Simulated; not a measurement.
Li$_{2}$Ba$_{6}$Ti$_{8}$O$_{24}$: geometry relaxation (part 1 of 2)

Li$_{2}$Ba$_{6}$Ti$_{8}$O$_{24}$ (defect cell, 40 atoms in the cell), computed with DFT, PBEsol, PAW, plane waves.

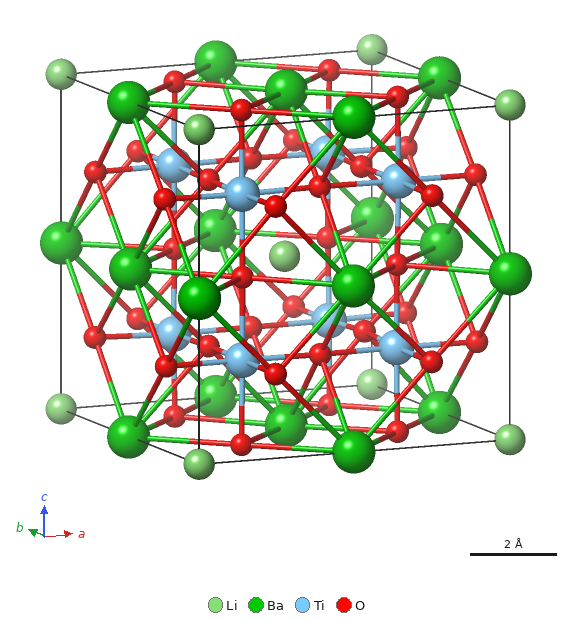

Figure 1. The input geometry (ball-and-stick view of the cell of the calculation, seen slightly off an axis). An atom can appear more than once, as a periodic image.

Input file
```yaml
crystal:
  lattice:
    - [7.940420, 0.000000, 0.000000]
    - [0.000000, 7.940420, 0.000000]
    - [0.000000, 0.000000, 7.940420]
  atoms:
    - { symbol: Li, position: [0.000506, 0.999681, 0.000455] }
    - { symbol: Li, position: [0.499021, 0.503394, 0.501972] }
    - { symbol: Ba, position: [0.001152, 0.998110, 0.496379] }
    - { symbol: Ba, position: [0.998363, 0.505514, 0.998302] }
    - { symbol: Ba, position: [0.003371, 0.502433, 0.500578] }
    - { symbol: Ba, position: [0.498727, 0.001077, 0.000381] }
    - { symbol: Ba, position: [0.497804, 0.002656, 0.496322] }
    - { symbol: Ba, position: [0.502212, 0.498363, 0.996939] }
    - { symbol: Ti, position: [0.253064, 0.255733, 0.250666] }
    - { symbol: Ti, position: [0.249944, 0.250103, 0.747844] }
    - { symbol: Ti, position: [0.252423, 0.752840, 0.246468] }
    - { symbol: Ti, position: [0.251442, 0.747295, 0.752136] }
    - { symbol: Ti, position: [0.748470, 0.255834, 0.252310] }
    - { symbol: Ti, position: [0.752607, 0.248573, 0.750853] }
    - { symbol: Ti, position: [0.751968, 0.749734, 0.250654] }
    - { symbol: Ti, position: [0.747263, 0.749755, 0.751719] }
    - { symbol: O, position: [0.247737, 0.248963, 0.999311] }
    - { symbol: O, position: [0.252243, 0.252225, 0.498899] }
    - { symbol: O, position: [0.254559, 0.747967, 0.000988] }
    - { symbol: O, position: [0.254532, 0.751235, 0.501239] }
    - { symbol: O, position: [0.749020, 0.247929, 0.001689] }
    - { symbol: O, position: [0.750355, 0.253440, 0.500217] }
    - { symbol: O, position: [0.752561, 0.750121, 0.998529] }
    - { symbol: O, position: [0.747445, 0.750039, 0.499171] }
    - { symbol: O, position: [0.004775, 0.248855, 0.251407] }
    - { symbol: O, position: [0.000928, 0.250825, 0.750647] }
    - { symbol: O, position: [0.999631, 0.753542, 0.254641] }
    - { symbol: O, position: [0.000921, 0.752245, 0.749059] }
    - { symbol: O, position: [0.499583, 0.247483, 0.250985] }
    - { symbol: O, position: [0.498585, 0.248449, 0.752362] }
    - { symbol: O, position: [0.500399, 0.750087, 0.249150] }
    - { symbol: O, position: [0.499877, 0.751690, 0.753778] }
    - { symbol: O, position: [0.247950, 0.002999, 0.250979] }
    - { symbol: O, position: [0.247432, 0.001458, 0.752348] }
    - { symbol: O, position: [0.252615, 0.500543, 0.252057] }
    - { symbol: O, position: [0.250762, 0.496485, 0.750147] }
    - { symbol: O, position: [0.750013, 0.003311, 0.250585] }
    - { symbol: O, position: [0.748984, 0.996692, 0.748774] }
    - { symbol: O, position: [0.754330, 0.499534, 0.259808] }
    - { symbol: O, position: [0.744154, 0.499536, 0.752867] }
  symmetry: { detect: false }
kpoints:
  mp_grid: { grid: [1, 1, 1], shift: [0.25, 0.25, 0.25] }
hamiltonian:
  xc: pbesol
scf:
  occupations: { method: fermi_dirac, width: 0.01 }
relax:
  f_tol: 0.03
  max_steps: 80
  escape_saddle: false
  adjacent_minimum: "off"
output:
  forces: true
  eigenvalues: true
  populations: true
```

Machine: 1 × NVIDIA H100 80GB HBM3, 4 threads of AMD EPYC, 45 GiB of memory available, shared host.

Launch command:
```bash
dft run in.yaml --threads 4 --pin off --max-ram 42750MiB --runs-dir r --events-out ev --progress --plain --backend cuda --devices 0, --max-vram 37GiB
```

What the program printed
```
Pseudopotentials: kind: paw
Functional definition: PBEsol
  exchange = pbesol_x
  correlation = pbesol_c
Crystal: 40 atoms, lattice volume = 500.646 Å³
Basis set: ecut = 420 eV, 9795 PW (Γ), exchange–correlation on 108×108×108 points (8 copies of the dense FFT grid, shifted against one another)
Bands: 193, of which v1, the nominal top of the filled ones, is band 153 counted from 1 (152 counted from 0)
Symmetry: 1 space group operations
k-points: 1
Non-local potential: Li, projectors of the file, l = 0: 3, l = 1: 2, l = 2: 1
Non-local potential: Ba, projectors of the file, l = 0: 3, l = 1: 2, l = 2: 2, l = 3: 2
Non-local potential: Ti, projectors of the file, l = 0: 3, l = 1: 2, l = 2: 3, l = 3: 1
Non-local potential: O, projectors of the file, l = 0: 2, l = 1: 2, l = 2: 1
PAW form: soft (Blöchl's): semilocal exchange-correlation on the pseudo side does not see the compensation charge
PAW frozen core: Ba, regenerated for the run's functional, and the local potential with it (the file was generated under x = pbe(κ = 0.804, μ = 0.2195149727645171), c = pbe(β = 0.06672455060314922))
PAW frozen core: Ti, regenerated for the run's functional, and the local potential with it (the file was generated under x = pbe(κ = 0.804, μ = 0.2195149727645171), c = pbe(β = 0.06672455060314922))
PAW frozen core: O, regenerated for the run's functional, and the local potential with it (the file was generated under x = pbe(κ = 0.804, μ = 0.2195149727645171), c = pbe(β = 0.06672455060314922))
PAW one-centre angular grid: Li, 110 points (default); XC on 64 Gauss nodes
PAW one-centre angular grid: Ba, 194 points (default); XC on 64 Gauss nodes
PAW one-centre angular grid: Ti, 590 points (default); XC on 64 Gauss nodes
PAW one-centre angular grid: O, 110 points (default); XC on 64 Gauss nodes
Initial density: superposition of atomic densities (neutral atoms: chi_scale 0, normalization atom), corrected by the library's trained network
Initial wavefunctions: pseudopotential atomic-orbital guess
Functional: x = pbesol(κ = 0.804, μ = 0.12345679012345678), c = pbesol(β = 0.046)
SCF iter   1: F=—  HF=-68890.353217 eV  |F-HF|=—  |Δ(HF+E_count)|=         —  Δρ=2.57e-2  dr2=3.61e0  ethr=1.77e-3  ⟨swp⟩=6.0  Hψ=790  notcnv=0  defer=3
preconditioner: auto → LDOS  [insulator: Δε(μ)=0.036 eV  Ē_g=11.289 eV  σ=0.010 eV  W_gap=0.71  n_scr=146 (ndim 8)  ℏωp=25.6 eV  f_vac=0.027  D(μ)=55.98/eV (n_scr^D=750)  ε∞_Penn≈6.1  β→1.0]
SCF iter   2: F=—  HF=-68891.121398 eV  |F-HF|=—  |Δ(HF+E_count)|=   7.68e-1  Δρ=3.49e-2  dr2=6.75e0  ethr=1.18e-3  ⟨swp⟩=3.0  Hψ=363  notcnv=0  defer=33
SCF iter   3: F=—  HF=-68890.140786 eV  |F-HF|=—  |Δ(HF+E_count)|=   9.81e-1  Δρ=1.91e-2  dr2=1.87e0  ethr=1.18e-3  ⟨swp⟩=3.0  Hψ=242  notcnv=0  defer=33
SCF iter   4: F=—  HF=-68889.896526 eV  |F-HF|=—  |Δ(HF+E_count)|=   2.44e-1  Δρ=1.50e-2  dr2=1.36e0  ethr=6.11e-4  ⟨swp⟩=3.0  Hψ=244  notcnv=0  defer=33
SCF iter   5: F=—  HF=-68889.845575 eV  |F-HF|=—  |Δ(HF+E_count)|=   5.10e-2  Δρ=4.75e-3  dr2=1.41e-1  ethr=4.46e-4  ⟨swp⟩=1.0  Hψ=222  notcnv=0  defer=33
SCF iter   6: F=—  HF=-68889.842490 eV  |F-HF|=—  |Δ(HF+E_count)|=   3.09e-3  Δρ=2.16e-3  dr2=3.03e-2  ethr=4.60e-5  ⟨swp⟩=2.0  Hψ=318  notcnv=0  defer=33
SCF iter   7: F=—  HF=-68889.842695 eV  |F-HF|=—  |Δ(HF+E_count)|=   2.05e-4  Δρ=1.48e-3  dr2=1.57e-2  ethr=9.89e-6  ⟨swp⟩=2.0  Hψ=320  notcnv=0  defer=33
SCF iter   8: F=—  HF=-68889.839912 eV  |F-HF|=—  |Δ(HF+E_count)|=   2.78e-3  Δρ=1.26e-3  dr2=1.19e-2  ethr=5.13e-6  ⟨swp⟩=2.0  Hψ=199  notcnv=0  defer=33
SCF iter   9: F=—  HF=-68889.839451 eV  |F-HF|=—  |Δ(HF+E_count)|=   4.61e-4  Δρ=1.06e-3  dr2=8.37e-3  ethr=3.89e-6  ⟨swp⟩=2.0  Hψ=230  notcnv=0  defer=33
SCF iter  10: F=—  HF=-68889.838964 eV  |F-HF|=—  |Δ(HF+E_count)|=   4.87e-4  Δρ=8.47e-4  dr2=5.47e-3  ethr=2.74e-6  ⟨swp⟩=2.0  Hψ=230  notcnv=0  defer=33
SCF iter  11: F=—  HF=-68889.838737 eV  |F-HF|=—  |Δ(HF+E_count)|=   2.27e-4  Δρ=5.87e-4  dr2=2.55e-3  ethr=1.79e-6  ⟨swp⟩=2.0  Hψ=234  notcnv=0  defer=33
SCF iter  12: F=—  HF=-68889.838593 eV  |F-HF|=—  |Δ(HF+E_count)|=   1.44e-4  Δρ=4.07e-4  dr2=1.12e-3  ethr=8.35e-7  ⟨swp⟩=2.0  Hψ=234  notcnv=0  defer=33
SCF iter  13: F=—  HF=-68889.838558 eV  |F-HF|=—  |Δ(HF+E_count)|=   3.45e-5  Δρ=2.51e-4  dr2=5.04e-4  ethr=3.66e-7  ⟨swp⟩=2.0  Hψ=161  notcnv=0  defer=33
SCF iter  14: F=—  HF=-68889.838546 eV  |F-HF|=—  |Δ(HF+E_count)|=   1.19e-5  Δρ=2.03e-4  dr2=3.38e-4  ethr=1.65e-7  ⟨swp⟩=2.0  Hψ=167  notcnv=0  defer=33
SCF iter  15: F=—  HF=-68889.838538 eV  |F-HF|=—  |Δ(HF+E_count)|=   8.37e-6  Δρ=1.80e-4  dr2=2.53e-4  ethr=1.10e-7  ⟨swp⟩=2.0  Hψ=194  notcnv=0  defer=33
SCF iter  16: F=—  HF=-68889.838527 eV  |F-HF|=—  |Δ(HF+E_count)|=   1.07e-5  Δρ=1.43e-4  dr2=1.54e-4  ethr=8.28e-8  ⟨swp⟩=2.0  Hψ=163  notcnv=0  defer=33
SCF iter  17: F=—  HF=-68889.838520 eV  |F-HF|=—  |Δ(HF+E_count)|=   7.60e-6  Δρ=1.10e-4  dr2=9.18e-5  ethr=5.03e-8  ⟨swp⟩=1.0  Hψ=160  notcnv=0  defer=33
SCF iter  18: F=—  HF=-68889.838515 eV  |F-HF|=—  |Δ(HF+E_count)|=   4.43e-6  Δρ=8.52e-5  dr2=6.28e-5  ethr=3.00e-8  ⟨swp⟩=2.0  Hψ=162  notcnv=0  defer=33
SCF iter  19: F=—  HF=-68889.838513 eV  |F-HF|=—  |Δ(HF+E_count)|=   2.26e-6  Δρ=6.97e-5  dr2=4.30e-5  ethr=2.05e-8  ⟨swp⟩=2.0  Hψ=165  notcnv=0  defer=33
SCF iter  20: F=—  HF=-68889.838511 eV  |F-HF|=—  |Δ(HF+E_count)|=   1.51e-6  Δρ=5.49e-5  dr2=2.64e-5  ethr=1.40e-8  ⟨swp⟩=2.0  Hψ=161  notcnv=0  defer=33
relax step   1: F+E_penalty+E_count = -68889.83849741 eV  Δ(F+E_penalty+E_count) = +0.000e0 eV  max|allowed force component| = 5.688e-1 eV/Å  Δτ_max = 0.0000 Å  (21 SCF iters, dr2 threshold 2.25e-5 eV, accepted)
Initial density: handed on by an earlier stage of this run
Initial wavefunctions: those handed on with the density
preconditioner: auto → Resta (q_TF=auto, 2.513 Å⁻¹)  ε∞=6.0  [insulator: Δε(μ)=0.124 eV  Ē_g=11.445 eV  σ=0.010 eV  W_gap=1.00  n_scr=146 (ndim 8)  ℏωp=25.6 eV  f_vac=0.028  D(μ)=0.83/eV (n_scr^D=0)  ε∞_Penn≈6.0]
preconditioner: auto → LDOS  [insulator: Δε(μ)=0.061 eV  Ē_g=11.446 eV  σ=0.010 eV  W_gap=0.91  n_scr=146 (ndim 8)  ℏωp=25.6 eV  f_vac=0.028  D(μ)=17.65/eV (n_scr^D=146)  ε∞_Penn≈6.0  β→1.0]
relax step   2: F+E_penalty+E_count = -68889.79014177 eV  Δ(F+E_penalty+E_count) = +4.836e-2 eV  max|allowed force component| = 9.726e-1 eV/Å  Δτ_max = 0.1978 Å  (33 SCF iters, dr2 threshold 2.02e-5 eV, rejected (line search))
preconditioner: auto → LDOS  [insulator: Δε(μ)=0.066 eV  Ē_g=11.441 eV  σ=0.010 eV  W_gap=0.93  n_scr=146 (ndim 8)  ℏωp=25.6 eV  f_vac=0.027  D(μ)=13.63/eV (n_scr^D=80)  ε∞_Penn≈6.0  β→1.0]
relax step   3: F+E_penalty+E_count = -68890.00527168 eV  Δ(F+E_penalty+E_count) = -1.668e-1 eV  max|allowed force component| = 2.391e-1 eV/Å  Δτ_max = 0.0730 Å  (34 SCF iters, accepted)
preconditioner: auto → LDOS  [metal: Δε(μ)=0.012 eV  Ē_g=11.437 eV  σ=0.010 eV  W_gap=0.28  n_scr=146 (ndim 8)  ℏωp=25.6 eV  f_vac=0.027  D(μ)=112.66/eV (n_scr^D=2204)  β→1.0]
relax step   4: F+E_penalty+E_count = -68890.02577989 eV  Δ(F+E_penalty+E_count) = -2.051e-2 eV  max|allowed force component| = 1.253e-1 eV/Å  Δτ_max = 0.0381 Å  (18 SCF iters, dr2 threshold 3.57e-6 eV, accepted)
preconditioner: auto → LDOS  [metal: Δε(μ)=0.018 eV  Ē_g=11.438 eV  σ=0.010 eV  W_gap=0.43  n_scr=146 (ndim 8)  ℏωp=25.6 eV  f_vac=0.027  D(μ)=87.05/eV (n_scr^D=1502)  β→1.0]
relax step   5: F+E_penalty+E_count = -68890.06425903 eV  Δ(F+E_penalty+E_count) = -3.848e-2 eV  max|allowed force component| = 1.517e-1 eV/Å  Δτ_max = 0.1466 Å  (19 SCF iters, dr2 threshold 2.77e-6 eV, accepted)
preconditioner: auto → LDOS  [metal: Δε(μ)=0.017 eV  Ē_g=11.440 eV  σ=0.010 eV  W_gap=0.40  n_scr=146 (ndim 8)  ℏωp=25.6 eV  f_vac=0.029  D(μ)=90.91/eV (n_scr^D=1574)  β→1.0]
relax step   6: F+E_penalty+E_count = -68890.13995087 eV  Δ(F+E_penalty+E_count) = -7.569e-2 eV  max|allowed force component| = 2.368e-1 eV/Å  Δτ_max = 0.1951 Å  (20 SCF iters, dr2 threshold 6.32e-6 eV, accepted)
preconditioner: auto → LDOS  [metal: Δε(μ)=0.015 eV  Ē_g=11.443 eV  σ=0.010 eV  W_gap=0.37  n_scr=146 (ndim 8)  ℏωp=25.6 eV  f_vac=0.033  D(μ)=92.32/eV (n_scr^D=1646)  β→1.0]
relax step   7: F+E_penalty+E_count = -68890.24867669 eV  Δ(F+E_penalty+E_count) = -1.087e-1 eV  max|allowed force component| = 3.163e-1 eV/Å  Δτ_max = 0.1984 Å  (16 SCF iters, dr2 threshold 5.61e-5 eV, accepted)
preconditioner: auto → LDOS  [metal: Δε(μ)=0.009 eV  Ē_g=11.444 eV  σ=0.010 eV  W_gap=0.22  n_scr=146 (ndim 8)  ℏωp=25.6 eV  f_vac=0.036  D(μ)=104.32/eV (n_scr^D=1934)  β→1.0]
relax step   8: F+E_penalty+E_count = -68890.33493861 eV  Δ(F+E_penalty+E_count) = -8.626e-2 eV  max|allowed force component| = 2.988e-1 eV/Å  Δτ_max = 0.1326 Å  (13 SCF iters, dr2 threshold 1.00e-4 eV, accepted)
preconditioner: auto → LDOS  [insulator: Δε(μ)=0.031 eV  Ē_g=11.452 eV  σ=0.010 eV  W_gap=0.64  n_scr=146 (ndim 8)  ℏωp=25.6 eV  f_vac=0.039  D(μ)=61.74/eV (n_scr^D=894)  ε∞_Penn≈6.0  β→1.0]
relax step   9: F+E_penalty+E_count = -68890.44014511 eV  Δ(F+E_penalty+E_count) = -1.052e-1 eV  max|allowed force component| = 2.751e-1 eV/Å  Δτ_max = 0.1928 Å  (15 SCF iters, dr2 threshold 7.97e-5 eV, accepted)
preconditioner: auto → LDOS  [insulator: Δε(μ)=0.027 eV  Ē_g=11.481 eV  σ=0.010 eV  W_gap=0.59  n_scr=146 (ndim 8)  ℏωp=25.6 eV  f_vac=0.042  D(μ)=69.55/eV (n_scr^D=1044)  ε∞_Penn≈6.0  β→1.0]
relax step  10: F+E_penalty+E_count = -68890.57270698 eV  Δ(F+E_penalty+E_count) = -1.326e-1 eV  max|allowed force component| = 2.761e-1 eV/Å  Δτ_max = 0.2000 Å  (16 SCF iters, dr2 threshold 6.41e-5 eV, accepted)
preconditioner: auto → LDOS  [insulator: Δε(μ)=0.082 eV  Ē_g=11.665 eV  σ=0.010 eV  W_gap=0.97  n_scr=146 (ndim 8)  ℏωp=25.6 eV  f_vac=0.040  D(μ)=6.51/eV (n_scr^D=26)  ε∞_Penn≈5.8  β→1.0]
relax step  11: F+E_penalty+E_count = -68890.41155463 eV  Δ(F+E_penalty+E_count) = +1.612e-1 eV  max|allowed force component| = 8.918e-1 eV/Å  Δτ_max = 0.2000 Å  (15 SCF iters, dr2 threshold 6.46e-5 eV, rejected (line search))
preconditioner: auto → LDOS  [metal: Δε(μ)=0.019 eV  Ē_g=11.712 eV  σ=0.010 eV  W_gap=0.45  n_scr=146 (ndim 8)  ℏωp=25.6 eV  f_vac=0.041  D(μ)=80.21/eV (n_scr^D=1356)  β→1.0]
relax step  12: F+E_penalty+E_count = -68890.67534897 eV  Δ(F+E_penalty+E_count) = -1.026e-1 eV  max|allowed force component| = 1.892e-1 eV/Å  Δτ_max = 0.1000 Å  (30 SCF iters, accepted)
preconditioner: auto → LDOS  [insulator: Δε(μ)=0.032 eV  Ē_g=11.716 eV  σ=0.010 eV  W_gap=0.66  n_scr=146 (ndim 8)  ℏωp=25.6 eV  f_vac=0.040  D(μ)=58.41/eV (n_scr^D=798)  ε∞_Penn≈5.8  β→1.0]
relax step  13: F+E_penalty+E_count = -68890.53138714 eV  Δ(F+E_penalty+E_count) = +1.440e-1 eV  max|allowed force component| = 6.431e-1 eV/Å  Δτ_max = 0.0974 Å  (17 SCF iters, dr2 threshold 1.68e-5 eV, rejected (line search))
preconditioner: auto → LDOS  [metal: Δε(μ)=0.010 eV  Ē_g=11.753 eV  σ=0.010 eV  W_gap=0.25  n_scr=146 (ndim 8)  ℏωp=25.6 eV  f_vac=0.042  D(μ)=99.82/eV (n_scr^D=1838)  β→1.0]
relax step  14: F+E_penalty+E_count = -68890.72015464 eV  Δ(F+E_penalty+E_count) = -4.481e-2 eV  max|allowed force component| = 4.689e-2 eV/Å  Δτ_max = 0.0487 Å  (25 SCF iters, accepted)
preconditioner: auto → LDOS  [metal: Δε(μ)=0.015 eV  Ē_g=11.650 eV  σ=0.010 eV  W_gap=0.36  n_scr=146 (ndim 8)  ℏωp=25.6 eV  f_vac=0.041  D(μ)=102.03/eV (n_scr^D=1862)  β→1.0]
relax step  15: F+E_penalty+E_count = -68890.72167153 eV  Δ(F+E_penalty+E_count) = -1.517e-3 eV  max|allowed force component| = 3.256e-2 eV/Å  Δτ_max = 0.0231 Å  (19 SCF iters, accepted)
```
